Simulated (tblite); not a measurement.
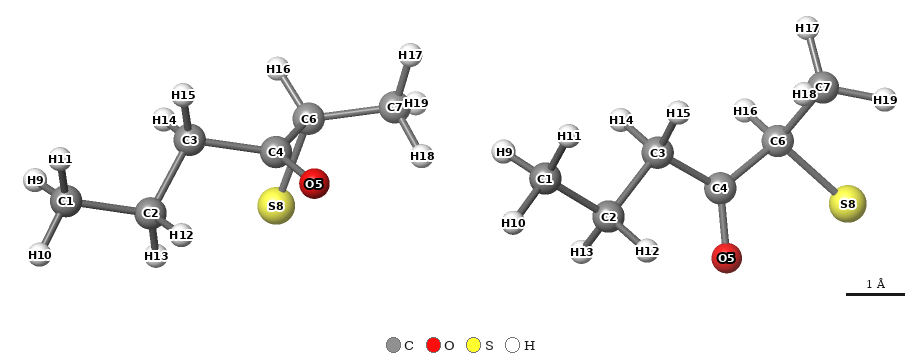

Two geometries of C6H11OS (charge −1), drawn at one scale. One is the start of a relaxation, the other its converged end. The picture is a ball-and-stick view, seen at a tilt.

All numbers below come from GFN2-xTB geometry optimisation, gas phase in tblite 0.8.0. 

Question: Which one is relaxed?

Answer: The left one is the relaxed one. Over 154 geometry steps the energy falls by 135.4 kJ/mol. O5 moves most after the best rigid fit: 2.34 Å. By element the largest moves are O 2.34 Å, H 2.08 Å, S 1.96 Å, C 1.08 Å. Near-neighbour distances that change, for instance: C4–S8 2.672 → 2.273 Å, C3–C4 1.480 → 1.531 Å, C1–H10 1.139 → 1.090 Å, C1–H11 1.119 → 1.090 Å. Among the angles between lasting bonds that change: C4–C6–S8 108.6° → 86.3°, C4–C6–H16 105.2° → 114.8°, C7–C6–S8 105.1° → 114.3°. Groups turn about C4–C6 by about 100°, C3–C4 by about 50°, C6–C7 by about 50°. Cost: 1.9 s on 1 thread of Intel(R) Xeon(R) Platinum 8259CL CPU @ 2.50GHz (shared host).
